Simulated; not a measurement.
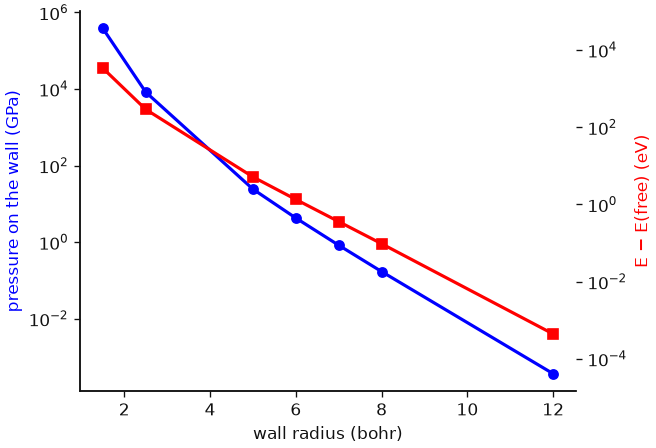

A free Ts atom; electrons: [Rn] 5f14 6d10 7s2 7p5 (high spin). It is put inside a hard spherical wall of varying radius. The calculation used the in-house radial solver at this level: scalar-relativistic Kohn-Sham, PBEsol, spin-polarised, spherical densities, finite nucleus. The plot shows the pressure on the wall (left axis) and the energy above the free species (right axis).

**Read the pressure and the energy cost of confinement.**

The pressure grows from 0.00036 GPa at 12 bohr through 4.2 GPa at 6 bohr to 380000 GPa at 1.5 bohr, and the energy above the free species from 0.000440 eV through 1.34 eV to 3378 eV. The pressure is −dE/dV with V = 4πR³/3.

Timing: 8 timed runs behind this took 0.35 to 0.4 s of wall time each (median 0.38 s), on one thread (processor not recorded).
